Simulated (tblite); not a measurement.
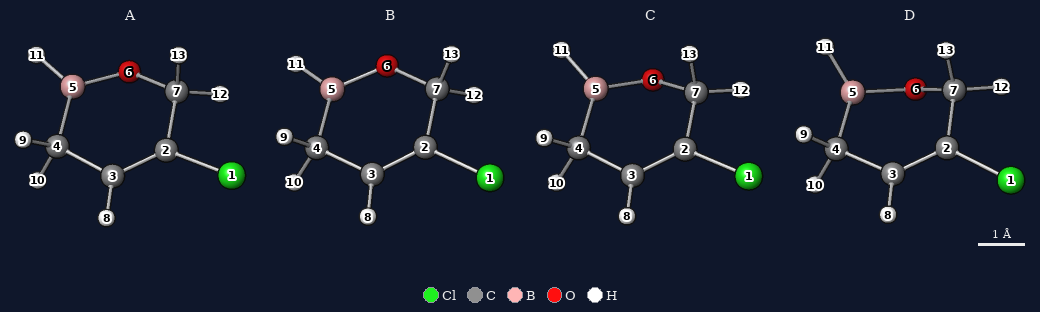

4 geometries from one relaxation of C$_{4}$H$_{6}$BClO, in shuffled order. Style: ball-and-stick. Shown at a tilt.

Method: GFN2-xTB geometry optimisation, gas phase (tblite 0.8.0). 

> Order the frames from highest to lowest energy.

D, C, A, B. They are steps 0, 6, 10, 41, at +122.0 kJ/mol, +65.0 kJ/mol, +24.5 kJ/mol relative to the last. H11 moves most after the best rigid fit: 0.83 Å. Largest moves by element: H 0.83 Å, O 0.77 Å, C 0.13 Å, B 0.12 Å, Cl 0.07 Å. Some distances before and after: B5–O6 1.470 → 1.324 Å, Cl1–C2 1.765 → 1.737 Å, C4–H10 1.120 → 1.093 Å, C2–C7 1.519 → 1.501 Å. Bond angles that change, for instance: B5–O6–C7 108.6° → 124.7°, Cl1–C2–C7 119.2° → 112.9°, C4–B5–O6 116.1° → 121.9°. Groups turn about O6–C7 by about 55°, C2–C7 by about 30°. After 41 geometry steps the energy has fallen by 122.0 kJ/mol. The run took 0.38 s on 1 thread of Arm Neoverse N1, on a shared host.
